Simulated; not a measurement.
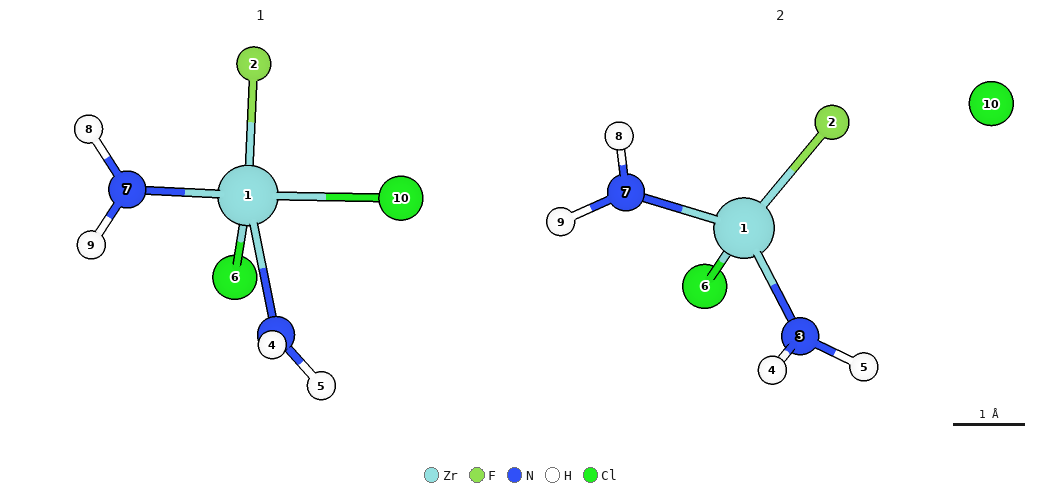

Two geometries of ZrN₂H₄Cl₂F (multiplicity 2), drawn at one scale. One is the start of a relaxation, the other its converged end. Style: ball-and-stick. Shown face on.

All numbers below come from an electronic-structure code, UKS PBE/def2-SVP. (collinear spin; force threshold 0.03 eV/Å; at most 50 steps)

Q: Which one is relaxed?

A: Structure 1 is the relaxed one. The run was meant to prepare an end point of a later path (reaction) calculation, from a guessed geometry; whether the relaxed structure still is that end point isn't judged here. The energy falls by 1.619 eV in 29 accepted moves (33 points after the start). Largest force component: 0.51 eV/Å at the start, 0.015 eV/Å at the end. The line search rejected the trial steps at points 18, 21, 27, 29 of the run, counted from 0. The largest move after the best rigid fit is that of Cl10, 1.69 Å. By element the largest moves are Cl 1.69 Å, F 1.22 Å, H 1.00 Å, Zr 0.58 Å, N 0.31 Å. Some distances before and after: Zr1–Cl10 4.172 → 2.490 Å, N3–Cl10 4.297 → 2.638 Å, Zr1–N3 2.033 → 2.308 Å, Zr1–F2 1.960 → 1.920 Å. New bonds form, among them: Zr1–Cl10 (4.17 → 2.49 Å). Bond angles that change, for instance: F2–Zr1–N3 110.4° → 159.2°, N3–Zr1–N7 105.0° → 86.0°, N3–Zr1–Cl6 107.6° → 90.5°.

Limits of the set-up: the start holds two separate molecules, 2.7 Å apart at their closest, whose relative position is a soft coordinate and is computed without a dispersion correction.

Cost: the PBE/def2-SVP relaxation behind this (10 atoms in its input) took 2.4 min (wall time) on 4 threads of Arm Neoverse V1, with a peak memory of 0.37 GiB. Command: `dft run input.yaml --threads 4 --pin off --max-ram 5120MiB --backend cpu --events-out ev --progress --plain --runs-dir out`. The host was shared with other jobs. The program was a development build.
